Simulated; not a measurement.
# One crystal, many levels of theory: MoS2/MoS2/MoS2 (multilayer of trigonal-prismatic sheets), part 2 of 2

What gap does each level of theory give for MoS2/MoS2/MoS2 (multilayer of trigonal-prismatic sheets), and in what time?

Density functionals, hybrids and G0W0, plane waves, PAW. Known limits of the many-body steps: finite bands, screening cutoff and k mesh; no spin-orbit coupling in G0W0; screening cutoff under 40 eV in some runs.

So far. Step 3 (PBE+SOC on the 9×9×1 mesh): Over mesh and listed points the gap is 0.997 eV, from k = Γ to k = (0.167, 0.167, 0.000). The least direct gap found is 1.677 eV, at k = (0.333, 0.333, 0.000). On the 9×9×1 mesh alone the same run gives 1.074 eV, so that mesh misses an edge of PBE+SOC: 1.074 − 0.997 = +0.077 eV. PBE+SOC against PBE: 0.997 − 1.005 = −0.008 eV, with the same mesh, set of files (read in its fully relativistic form for the spin-orbit run) and cutoff, and both edges at the same k points.

## 5. G0W0@PBE, 9×9×1 mesh, 614 empty bands, screening to 70 eV

G0W0 replaces the xc potential by a self-energy built once from the orbitals of the start. Levels are corrected in the window of bands that the input names, at points of the mesh.

This step: G0W0 on PBE, plane waves, PAW.

Contents of input.yaml:

```yaml
crystal:
  lattice:
    - [3.1509200992, 0.0, 0.0]
    - [-1.5754600496, 2.7287768512, 0.0]
    - [0.0, 0.0, 53.7]
  atoms:
    - { symbol: Mo, position: [0.3333333333, 0.6666666667, 0.3872916355] }
    - { symbol: S, position: [0.6666666667, 0.3333333333, 0.4164551226] }
    - { symbol: S, position: [0.6666666667, 0.3333333333, 0.3580969431] }
    - { symbol: Mo, position: [0.6666666667, 0.3333333333, 0.5] }
    - { symbol: S, position: [0.3333333333, 0.6666666667, 0.5291484204] }
    - { symbol: S, position: [0.3333333333, 0.6666666667, 0.4708515796] }
    - { symbol: Mo, position: [0.3333333333, 0.6666666667, 0.6127083645] }
    - { symbol: S, position: [0.6666666667, 0.3333333333, 0.6419030569] }
    - { symbol: S, position: [0.6666666667, 0.3333333333, 0.5835448774] }
  periodic: [true, true, false]
kpoints:
  mp_grid: { grid: [9, 9, 1] }
hamiltonian:
  xc: pbe
scf:
  occupations: { method: fixed }
  convergence: { dr2_threshold: 1.0e-10 }
gw:
  n_empty_bands: 614
  ecut_chi: 70.0
  qp_bands: [v3, c3]
  qp_kpoints: band_edges
  screening: { model: contour_deformation }
```

Started as:

```console
> dft run input.yaml --threads 3 --pin off --max-ram 92160MiB --backend cuda --events-out ev --progress --plain --runs-dir out --devices 1 --max-vram 13GiB  # rebuilt from the run's record
```

Numbers of over 12 decimals in the logs are rounded to 6 here.

What it wrote:

```text
GPUs: using 1 of 1 available (devices: 1).
[...]
GPU FFT provider: cuFFT
GPU libraries: cuBLAS 13.8.2, cuFFT 12.4.0, cuSOLVER 12.3.4
Crystal: 9 atoms, lattice volume = 461.721 Å³
Basis set: ecut = 420 eV, 8939 PW (Γ)
Bands: 48, of which v1, the nominal top of the filled ones, is band 39 counted from 1 (38 counted from 0)
Symmetry: 12 space group operations
[...]
k-points: 12 of 81 (time reversal used)
[...]
1    38     -5.8201   -19.2474     1.1943   -18.1128  0.7355    -5.7603    -5.7603  root
[...]
11    39     -5.8674   -19.3775     0.5382   -19.0329  0.7349    -5.6743    -5.6738  root
    11    40     -4.1470   -16.2284    -3.6305   -20.5851  0.7343    -3.4103    -3.4208  root
    11    41     -4.1364   -16.2201    -3.6272   -20.5896  0.7296    -3.3823    -3.3941  root
    11    42     -4.1354   -16.2163    -3.6269   -20.5853  0.7296    -3.3815    -3.3933  root
[key lines of the parts left out:]
SCF converged after 12 iterations
Free energy (F): -20288.283803 eV
Fermi energy:    -5.300592 eV
```

Run time: 5 min. Hardware: 1 × NVIDIA H100 80GB HBM3 (shared by 6 runs) with 3 threads of AMD EPYC 7R13 (Zen 3), shared host; peak memory 3.4 GiB; 8.3 min of CPU time.

This step gave:

| Quantity | Value |
| --- | --- |
| bands summed | 653 |
| plane waves in the screening matrix | 601 |
| G0W0 gap over the corrected points | 1.532 eV |
| k of the valence top | 0, 0, 0 |
| k of the conduction bottom | 0.1111, 0.2222, 0 |
| starting gap on the mesh | 1.081 eV |
| Z at the valence top | 0.7374 |
| Z at the conduction bottom | 0.7420 |
| least direct G0W0 gap over the corrected points | 2.253 eV |

Over 11 of 12 irreducible mesh points the G0W0 gap is 1.532 eV, from k = Γ to k = (0.111, 0.222, 0.000). The PBE gap of this run on the mesh is 1.081 eV. The two states that bound the G0W0 gap lie that far apart at the start, so the correction of the gap is 1.532 − 1.081 = +0.451 eV.

## 6. All levels together

Each gap is the least one over the points named; times are wall times on shared hosts, not benchmarks. A G0W0 time includes the run's own self-consistent start. Runs with listed points see these and the mesh alone, so an edge that moves elsewhere is missed. Rows marked * are further runs, not shown as steps, whose inputs differ from the G0W0 step on the same start in the columns given; solver thresholds can differ too.

```
    level   mesh       files, cutoff  bands summed, screening                            points  gap (eV)  valence top      conduction bottom  least direct gap (eV)     time
      PBE  9×9×1  soft_2 PAW, 420 eV                        -                     mesh and path     1.005            Γ  (0.167, 0.167, 0.000)                  1.720     11 s
  PBE+SOC  9×9×1  soft_2 PAW, 420 eV                        -            mesh and listed points     0.997            Γ  (0.167, 0.167, 0.000)                  1.677    8.6 s
    HSE06  9×9×1  soft_2 PAW, 420 eV                        -            mesh and listed points     1.580            Γ  (0.167, 0.167, 0.000)                  2.188  1.7 min
G0W0@PBE*  9×9×1  soft_2 PAW, 420 eV               284, 38 eV  11 of 12 irreducible mesh points     1.481            Γ  (0.111, 0.222, 0.000)                  2.273  2.3 min
 G0W0@PBE  9×9×1  soft_2 PAW, 420 eV               653, 70 eV  11 of 12 irreducible mesh points     1.532            Γ  (0.111, 0.222, 0.000)                  2.253    5 min
```

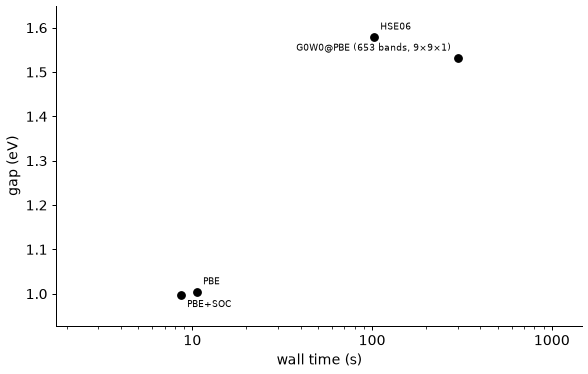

Gap against wall time for the runs shown as steps.

## 7. Summary of results

```
PBE, over mesh and path                                            : 1.005 eV
PBE+SOC, over mesh and listed points                               : 0.997 eV
HSE06, over mesh and listed points                                 : 1.580 eV
G0W0@PBE (653 bands, 9×9×1), over 11 of 12 irreducible mesh points : 1.532 eV
known limits                                                       : finite bands, screening cutoff and k mesh; no spin-orbit coupling in G0W0; screening cutoff under 40 eV in some runs
```

The rows run from 0.997 eV (PBE+SOC) to 1.580 eV (HSE06). They differ in bands and screening cutoff of G0W0 and the points over which the gap was sought as well as in level, so only pairs that share these are like for like. PBE+SOC against PBE: 0.997 − 1.005 = −0.008 eV, with the same mesh, set of files (read in its fully relativistic form for the spin-orbit run) and cutoff, and both edges at the same k points. The spin-orbit run sees mesh and listed points alone, so its gap is an upper bound: the coupling can move an edge off these points, the more so as this crystal has no centre of inversion, and the change over the zone, its sign included where it is small, is not known. HSE06 against PBE: 1.580 − 1.005 = +0.575 eV, with the same mesh, files and cutoff, and both edges at the same k points. G0W0@PBE (653 bands, 9×9×1) moves the gap of its own start on the mesh by 1.532 − 1.081 = +0.451 eV, between the same two levels. Over mesh and path, PBE puts the conduction bottom at k = (0.167, 0.167, 0.000), where no G0W0 correction was computed. The G0W0 gap over the whole zone is therefore not known from this run; at its settings it can only be equal to or under the 1.532 eV found, and no correction is carried over from another point. For the start itself the gap is 1.005 eV over mesh and path and 1.081 eV on the mesh of the G0W0 run. What spin-orbit coupling does to the G0W0 levels was not computed, so no sum with the G0W0 gap is formed. For G0W0@PBE: from 284 bands and 38 eV to 653 bands and 70 eV the gap moves by 1.532 − 1.481 = +0.051 eV; bands and screening cutoff rise together, so their parts are not told apart. Two runs can't test a law of convergence, so the limit is not known. The G0W0 runs are scalar-relativistic. No pair of G0W0 runs that differ in the mesh alone is shown (9×9×1 is a supercell whose nearest images lie 28 Å apart), so the error from the mesh is not known here. G0W0 is shown with one set of atomic data (soft_2 PAW), so the error from the files is not known here. A screening cutoff under 40 eV is crude: G0W0@PBE with 284 bands at 38 eV.

[Paths, hosts, dates, memory and timing lines, banners, echoed tables and standing remarks are left out of the program output.]

[Logs are printed without paths, hosts, clocks, repeated set-up lines and the standing remarks that a program may print on its own settings, such as how far it seeks lower states.]

[Runs of the session that timed out or met a known fault of the program may be left out.]

[Cells called generated may have been cut or substituted from an entry of the Crystallography Open Database or the Materials Project.]

[Hosts, paths, dates, database ids (printed as entryN), source tags and the programs' standing remarks are cut or masked in the printed files.]
